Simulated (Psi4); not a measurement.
BH₃F (charge −1): polarizability calculation

- system: BH₃F, charge −1
- method: PW91/d-aug-cc-pVDZ, RKS (Psi4 1.11)

The geometry comes from this level: GFN2-xTB.

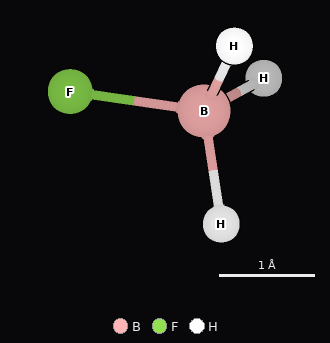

**Figure 1.** The structure (ball-and-stick view, seen at a tilt). Bond lengths as drawn: B–F 1.45 Å and B–H 1.23 Å.

The input (input.dat)
```
memory 1.6 GB

molecule geom {
  -1 1
  B     -0.000350     0.000360    -0.057130
  F      0.012500    -0.020940     1.389230
  H      1.160070     0.011720    -0.454270
  H     -0.590550     1.012650    -0.424140
  H     -0.581670    -1.003790    -0.453700
}

set {
  d_convergence      1e-05
  diis_max_vecs      8
  dft_nuclear_scheme naive
  maxiter            60
}

properties("pw91/d-aug-cc-pVDZ", properties=['dipole_polarizabilities'])
print_variables()
```

Machine: 1 thread of AMD EPYC (Zen 5), 24 GiB of memory available, shared host.

Launched with:
```bash
psi4 input.dat output.dat -n 1
```

The program's output
```
Psi4 1.11 release

   => Loading Basis Set <=

    Name: D-AUG-CC-PVDZ
    Role: ORBITAL
    Keyword: BASIS

         ---------------------------------------------------------
                                   SCF
                              RKS Reference
                        1 Threads,   1525 MiB Core
         ---------------------------------------------------------

  ==> Geometry <==

    Molecular point group: c1
    Full point group: C1

    Geometry (in Angstrom), charge = -1, multiplicity = 1:

       Center              X                  Y                   Z               Mass
    ------------   -----------------  -----------------  -----------------  -----------------
         B           -0.007052203320     0.011656058217    -0.796481531820    11.009305360000
         F            0.005797796680    -0.009643941783     0.649878468180    18.998403162730
         H            1.153367796680     0.023016058217    -1.193621531820     1.007825032230
         H           -0.597252203320     1.023946058217    -1.163491531820     1.007825032230
         H           -0.588372203320    -0.992493941783    -1.193051531820     1.007825032230

  Running in c1 symmetry.

  Rotational constants: A =      4.11335  B =      0.79158  C =      0.79152 [cm^-1]
  Rotational constants: A = 123315.25312  B =  23730.96771  C =  23729.22538 [MHz]
  Nuclear repulsion =   30.296986634617177

  Charge       = -1
  Multiplicity = 1
  Electrons    = 18
  Nalpha       = 9
  Nbeta        = 9

  ==> Algorithm <==

  SCF Algorithm Type is DF.
  DIIS enabled.
  MOM disabled.
  Fractional occupation disabled.
  Guess Type is SAD.
  Energy threshold   = 1.00e-06
  Density threshold  = 1.00e-05
  Integral threshold = 1.00e-12

  ==> Primary Basis <==

  Basis Set: D-AUG-CC-PVDZ
    Blend: D-AUG-CC-PVDZ
    Number of shells: 45
    Number of basis functions: 103
    Number of Cartesian functions: 109
    Spherical Harmonics?: true
    Max angular momentum: 2

  ==> DFT Potential <==

   => LibXC <=

    Version 7.1.2

   => Composite Functional: PW91 <=

    PW91 GGA Exchange-Correlation Functional

    Deriv               =              1
    GGA                 =           TRUE
    Meta                =          FALSE

    Exchange Hybrid     =          FALSE
    MP2 Hybrid          =          FALSE

   => Exchange Functionals <=

    1.0000    XC_GGA_X_PW91

   => Correlation Functionals <=

    1.0000    XC_GGA_C_PW91

   => LibXC Density Thresholds  <==

    XC_GGA_C_PW91:  1.00E-12
    XC_GGA_X_PW91:  1.00E-15

   => Molecular Quadrature <=

    Radial Scheme          =       TREUTLER
    Pruning Scheme         =           NONE
    Nuclear Scheme         =          NAIVE

    Blocking Scheme        =         OCTREE
    BS radius alpha        =              1
    Pruning alpha          =              1
    Radial Points          =             75
    Spherical Points       =            302
    Total Points           =         110558
    Total Blocks           =            900
    Max Points             =            255
    Max Functions          =            103
    Weights Tolerance      =       1.00E-15

   => Loading Basis Set <=

    Name: (D-AUG-CC-PVDZ AUX)
    Role: JKFIT
    Keyword: DF_BASIS_SCF

  ==> Integral Setup <==

  DFHelper Memory: AOs need 0.019 GiB; user supplied 0.789 GiB.
  SCF_SUBTYPE=INCORE selected. In-core MEM_DF algorithm will be used.
  Using in-core AOs.

  ==> MemDFJK: Density-Fitted J/K Matrices <==

    J tasked:                   Yes
    K tasked:                    No
    wK tasked:                   No
    Memory [MiB]:               807
    Algorithm:                 Core
    Schwarz Cutoff:           1E-12
    Mask sparsity (%):       0.0000
    Fitting Condition:        1E-10

   => Auxiliary Basis Set <=

  Basis Set: (D-AUG-CC-PVDZ AUX)
    Blend: DEF2-UNIVERSAL-JKFIT
    Number of shells: 68
    Number of basis functions: 206
    Number of Cartesian functions: 242
    Spherical Harmonics?: true
    Max angular momentum: 4

  Cached 100.0% of DFT collocation blocks in 0.329 [GiB].

  Minimum eigenvalue in the overlap matrix is 3.1458308394E-05.
  Reciprocal condition number of the overlap matrix is 2.9537202782E-06.
    Using symmetric orthogonalization.

  ==> Pre-Iterations <==

  SCF Guess: Superposition of Atomic Densities via on-the-fly atomic UHF (no occupation information).

   -------------------------
    Irrep   Nso     Nmo
   -------------------------
     A        103     103
   -------------------------
    Total     103     103
   -------------------------

  ==> Iterations <==

                           Total Energy        Delta E     RMS |[F,P]|

   @DF-RKS iter SAD:  -125.90891188715474   -1.25909e+02   0.00000e+00
   @DF-RKS iter   1:  -126.22652876446956   -3.17617e-01   6.45563e-03 DIIS/ADIIS
   @DF-RKS iter   2:  -112.60264803866531    1.36239e+01   2.84912e-02 DIIS/ADIIS
   @DF-RKS iter   3:  -126.40677680426401   -1.38041e+01   4.13878e-03 DIIS/ADIIS
   @DF-RKS iter   4:  -126.49246099669408   -8.56842e-02   2.66970e-03 DIIS/ADIIS
   @DF-RKS iter   5:  -126.52070352953754   -2.82425e-02   1.89110e-04 DIIS/ADIIS
   @DF-RKS iter   6:  -126.52094974223448   -2.46213e-04   2.91615e-05 DIIS
   @DF-RKS iter   7:  -126.52095679005129   -7.04782e-06   7.62939e-06 DIIS
   @DF-RKS iter   8:  -126.52095720148164   -4.11430e-07   1.58683e-06 DIIS
  Energy and wave function converged.

  ==> Post-Iterations <==

   Electrons on quadrature grid:
      Ntotal   =   17.9999482922 ; deviation = -5.171e-05

    Orbital Energies [Eh]
    ---------------------

    Doubly Occupied:

       1A    -24.016793     2A     -6.269632     3A     -0.808194
       4A     -0.231354     5A     -0.126580     6A     -0.122109
       7A     -0.122047     8A     -0.008762     9A     -0.008628

    Virtual:

      10A      0.066167    11A      0.066176    12A      0.068304
      13A      0.076182    14A      0.092721    15A      0.092737
      16A      0.107730    17A      0.132211    18A      0.134728
      19A      0.134733    20A      0.145860    21A      0.145888
      22A      0.147032    23A      0.152052    24A      0.152091
      25A      0.164062    26A      0.184303    27A      0.189391
      28A      0.189396    29A      0.195874    30A      0.196496
      31A      0.203254    32A      0.203276    33A      0.220391
      34A      0.222306    35A      0.222321    36A      0.227731
      37A      0.227745    38A      0.227778    39A      0.265856
      40A      0.265865    41A      0.303920    42A      0.366778
      43A      0.377477    44A      0.377615    45A      0.403386
      46A      0.412375    47A      0.412394    48A      0.447727
      49A      0.449030    50A      0.449032    51A      0.520777
      52A      0.523355    53A      0.523481    54A      0.552058
      55A      0.552095    56A      0.586917    57A      0.606578
      58A      0.647829    59A      0.647832    60A      0.653774
      61A      0.693312    62A      0.693367    63A      0.700754
      64A      0.700920    65A      0.719988    66A      0.772435
      67A      0.772437    68A      0.808871    69A      0.873203
      70A      0.873454    71A      0.890075    72A      1.115943
      73A      1.229405    74A      1.229797    75A      1.231939
      76A      1.232079    77A      1.267506    78A      1.445054
      79A      1.503558    80A      1.503880    81A      1.683982
      82A      1.684020    83A      1.773929    84A      1.773954
      85A      1.775579    86A      1.797255    87A      1.797658
      88A      1.850837    89A      2.098753    90A      2.136464
      91A      2.136896    92A      2.245368    93A      2.418200
      94A      2.419303    95A      2.445459    96A      2.445992
      97A      2.494431    98A      3.088476    99A      4.788816
     100A      4.788821   101A      4.911453   102A      4.911537
     103A      4.934954

    Final Occupation by Irrep:
              A
    DOCC [     9 ]
    NA   [     9 ]
    NB   [     9 ]

  @DF-RKS Final Energy:  -126.52095720148164

   => Energetics <=

    Nuclear Repulsion Energy =             30.2969866346171770
    One-Electron Energy =                -238.9324303491135879
    Two-Electron Energy =                  97.9105682064835747
    DFT Exchange-Correlation Energy =     -15.7960816934688069
    Empirical Dispersion Energy =           0.0000000000000000
    VV10 Nonlocal Energy =                  0.0000000000000000
    Total Energy =                       -126.5209572014816359

Computation Completed

Properties will be evaluated at   0.000000,   0.000000,   0.000000 [a0]

Properties computed using the PW91 density matrix

 Multipole Moments:

 ------------------------------------------------------------------------------------
     Multipole            Electronic (a.u.)      Nuclear  (a.u.)        Total (a.u.)
 ------------------------------------------------------------------------------------

 L = 1.  Multiply by 2.5417464519 to convert [e a0] to [Debye]
 Dipole X            :          0.0388859           -0.0289836            0.0099023
 Dipole Y            :         -0.0664594            0.0490440           -0.0174154
 Dipole Z            :          4.2069210           -3.1816677            1.0252533
 Magnitude           :                                                    1.0254490

 ------------------------------------------------------------------------------------

         ---------------------------------------------------------
                       CPSCF Linear Response Solver
         ---------------------------------------------------------

   ==> Requested Responses <==

    Dipole polarizabilities

   ==> Coupled-Perturbed RKS Solver <==

    Maxiter             =         100
    Convergence         =   1.000E-06
    Number of equations =           3
   -----------------------------------------------------
     Iter   Residual RMS      Max RMS  Remain  Time [s]
   -----------------------------------------------------
    Guess      2.570e+00    2.609e+00       3         1
        1      9.616e-01    1.561e+00       3         1
        2      2.228e-01    3.528e-01       3         2
        3      7.178e-02    9.667e-02       3         3
        4      1.702e-02    2.529e-02       3         4
        5      3.527e-03    6.106e-03       3         5
        6      8.227e-04    1.273e-03       3         6
        7      1.182e-04    1.222e-04       3         7
        8      1.790e-05    3.162e-05       3         7
        9      2.943e-06    5.226e-06       3         8
       10      6.236e-07    9.577e-07       0         9
   -----------------------------------------------------

    Solver has converged.

   ==> Response Properties <==

    => Dipole polarizabilities <=

              X          Y          Z
    ----- ---------- ---------- ----------
      X     44.61258   -0.03330   -0.07512
      Y     -0.03329   44.63290    0.11645
      Z     -0.07512    0.11645   35.58102

	total time  =         12 seconds =       0.20 minutes

  Variable Map:
  ----------------------------------------------------------------------------
  "CURRENT ENERGY"              =>    -126.520957201482
  "CURRENT REFERENCE ENERGY"    =>    -126.520957201482
  "DD SOLVATION ENERGY"         =>       0.000000000000
  "DFT FUNCTIONAL TOTAL ENERGY" =>    -126.520957201482
  "DFT TOTAL ENERGY"            =>    -126.520957201482
  "DFT VV10 ENERGY"             =>       0.000000000000
  "DFT XC ENERGY"               =>     -15.796081693469
  "DIPOLE POLARIZABILITY XX"    =>      44.612577987734
  "DIPOLE POLARIZABILITY XY"    =>      -0.033295048165
  "DIPOLE POLARIZABILITY XZ"    =>      -0.075122185467
  "DIPOLE POLARIZABILITY YX"    =>      -0.033294733898
  "DIPOLE POLARIZABILITY YY"    =>      44.632901997272
  "DIPOLE POLARIZABILITY YZ"    =>       0.116451753387
  "DIPOLE POLARIZABILITY ZX"    =>      -0.075122174727
  "DIPOLE POLARIZABILITY ZY"    =>       0.116452147448
  "DIPOLE POLARIZABILITY ZZ"    =>      35.581023647471
  "GRID ELECTRONS ALPHA"        =>       8.999974146094
  "GRID ELECTRONS BETA"         =>       8.999974146094
  "GRID ELECTRONS TOTAL"        =>      17.999948292188
  "NUCLEAR REPULSION ENERGY"    =>      30.296986634617
  "ONE-ELECTRON ENERGY"         =>    -238.932430349114
  "PCM POLARIZATION ENERGY"     =>       0.000000000000
  "PE ENERGY"                   =>       0.000000000000
  "SCF ITERATION ENERGY"        =>    -126.520957201482
  "SCF ITERATIONS"              =>       8.000000000000
  "SCF TOTAL ENERGY"            =>    -126.520957201482
  "TWO-ELECTRON ENERGY"         =>      97.910568206484
  "XC GRID RADIAL POINTS"       =>      75.000000000000
  "XC GRID SPHERICAL POINTS"    =>     302.000000000000
  "XC GRID TOTAL POINTS"        =>  110558.000000000000

  Array Variable Map:
  ----------------------------------------------------------------------------
  "PW91 DIPOLE"                 =>       0.009902336053 ... 1.025253266062 1 by 3
  "SCF DIPOLE"                  =>       0.009902336053 ... 1.025253266062 1 by 3
  "SCF TOTAL ENERGIES"          =>    -125.908911887155 ... -126.520957201482 1 by 9

    Psi4 run time: 0:00:12.37
```

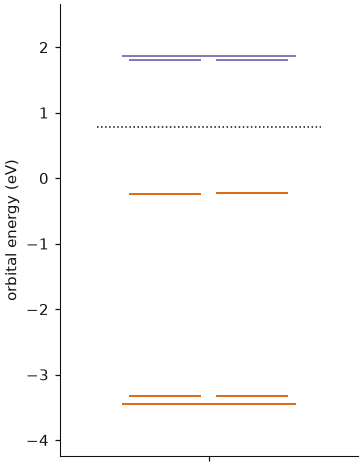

**Figure 2.** Orbital energies near the frontier; the dotted line parts filled from empty levels, and levels within 0.02 eV of each other stand side by side. Highest filled −0.23 eV, lowest empty 1.80 eV, 2.03 eV apart.

Results in brief

```csv
quantity,value
outcome,converged
total energy,−126.520957 hartree
basis functions,103
HOMO,−0.23 eV
LUMO,1.80 eV
wall time,13 s
peak memory,0.56 GiB
```

Settings chosen away from the usual ones: d_convergence set to 1e-05; diis_max_vecs set to 8; dft_nuclear_scheme set to naive.
